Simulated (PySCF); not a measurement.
**Excited-state calculation, with input and output: C$_{4}$H$_{10}$Si**

C$_{4}$H$_{10}$Si, SMILES CC[SiH]1CC1, computed with TDA OLYP/MINI, vertical, IEF-PCM benzene (non-equilibrium linear response), core orbitals frozen in the response (PySCF 2.14.0).

The geometry comes from this level: GFN2-xTB. It belongs to a series of runs on one base structure; here: solvent benzene; OLYP/MINI; 12 states, TDA; conv 1e-07.

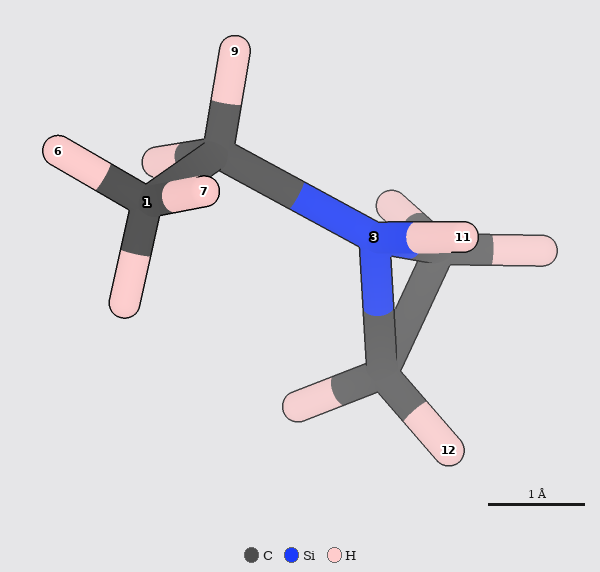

**Figure 1.** The structure (stick view, seen at a tilt; atoms are numbered from 1 in the order of the input).

## Input
```
{"job": {"kind": "uv", "xc": "OLYP", "basis": "MINI", "solvent": "benzene", "nstates": 12, "ntriplets": 5, "tda": true, "scf": {"conv": 1e-07}}, "charge": 0, "multiplicity": 1}
C     -2.294764    -0.314929    -0.277226
C     -1.174342     0.614859     0.177663
Si     0.418288    -0.319153     0.608159
C      1.784882    -0.479180    -0.677883
C      2.078501     0.549388     0.429462
H     -3.198837     0.248754    -0.503528
H     -2.533282    -1.038003     0.500054
H     -2.002622    -0.862905    -1.170093
H     -1.516801     1.179297     1.046953
H     -0.972846     1.345392    -0.607239
H      0.291338    -1.371089     1.608186
H      2.426636    -1.348230    -0.686272
H      1.660214    -0.075858    -1.673402
H      2.894683     0.298436     1.090938
H      2.134539     1.581209     0.112316
```

The first line tells a small driver script what to run in PySCF; the rest is the geometry in Å.

Launched with:
```bash
OMP_NUM_THREADS=1 python <driver script> task.json out
```

## Log
```
final grid: 110480 points
cycle   1  E = -444.8387677124  dE =  2.642e-01  |g| = 3.691e-01  |ddm| = 5.440e+00
cycle   2  E = -444.7843745876  dE =  5.439e-02  |g| = 5.199e-01  |ddm| = 1.870e+00
cycle   3  E = -444.8924322765  dE = -1.081e-01  |g| = 5.170e-02  |ddm| = 1.148e+00
cycle   4  E = -444.8933982603  dE = -9.660e-04  |g| = 9.927e-03  |ddm| = 1.185e-01
cycle   5  E = -444.8934316009  dE = -3.334e-05  |g| = 2.701e-03  |ddm| = 2.378e-02
cycle   6  E = -444.8934341579  dE = -2.557e-06  |g| = 7.274e-04  |ddm| = 5.997e-03
cycle   7  E = -444.8934343426  dE = -1.847e-07  |g| = 1.055e-04  |ddm| = 1.449e-03
cycle   8  E = -444.8934343484  dE = -5.793e-09  |g| = 9.484e-06  |ddm| = 3.029e-04
converged SCF energy = -444.8934343484

Static polarisability (au): isotropic 51.265, principal 39.131 46.756 67.908

Singlet excitations
state   eV       nm        f      main configurations
  1   8.3621    148.3   0.18796   H->L 0.41, H->L+1 0.40
  2   8.4057    147.5   0.19043   H->L+1 0.41, H->L 0.38, H-1->L 0.09
  3   8.7932    141.0   0.01536   H-1->L 0.63, H-2->L 0.19, H->L+1 0.09
  4   9.0662    136.8   0.00349   H-2->L 0.79, H-1->L 0.10
  5   9.7606    127.0   0.00792   H-3->L 0.54, H-4->L 0.27, H->L+2 0.16
  6   9.7770    126.8   0.00789   H->L+2 0.56, H-3->L 0.33
  7   9.7969    126.6   0.00183   H-4->L 0.67, H->L+2 0.18, H-3->L 0.11
  8  10.0982    122.8   0.39577   H-1->L+1 0.72
  9  10.5119    117.9   0.05601   H->L+3 0.90
 10  10.6006    117.0   0.00794   H-5->L 0.95
 11  10.7495    115.3   0.26811   H-2->L+1 0.58, H-1->L+2 0.25
 12  10.9003    113.7   0.00390   H-3->L+1 0.98

Triplet excitations (Tamm-Dancoff, eV): 6.0496 7.4924 7.9707 8.7326 9.0802
```

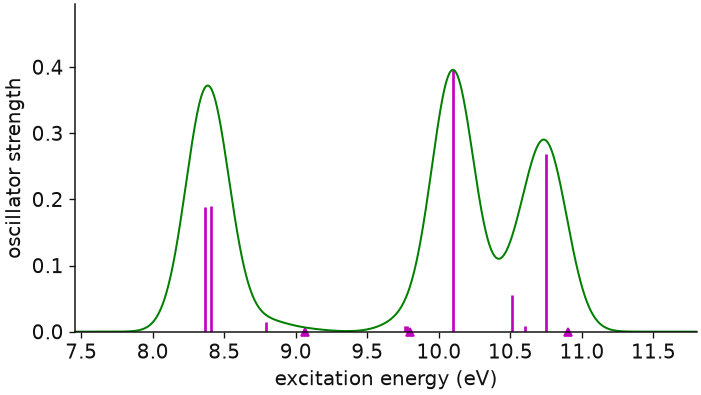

**Figure 2.** Computed excitations as sticks (degenerate states added up, dark ones marked on the axis), with a Gaussian envelope of 0.35 eV full width at half maximum, scaled to the tallest. Of the 12 states the lowest lies at 8.36 eV (f = 0.188); the strongest line is at 10.10 eV, or 123 nm (f = 0.396).

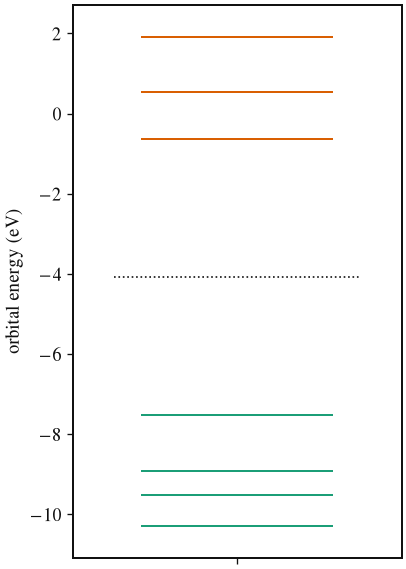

**Figure 3.** Orbital energies near the frontier; the dotted line parts filled from empty levels, and levels within 0.02 eV of each other stand side by side. Highest filled −7.52 eV, lowest empty −0.63 eV, 6.89 eV apart.

## Key numbers

- outcome: converged
- total energy: −444.893434 hartree
- HOMO: −7.52 eV
- LUMO: −0.63 eV
- dipole moment: 0.89 D
- mean polarisability: 51.27 a.u.
- lowest singlet excitation: 8.36 eV
- hardware: 1 CPU thread, shared host
- wall time: 4.5 s
- peak memory: 0.57 GiB

## Notes

Settings chosen away from the usual ones: solvent benzene; OLYP/MINI; 12 states, TDA; conv 1e-07.

Hardware used: one thread of Arm Neoverse V1. The machine was shared with other jobs.
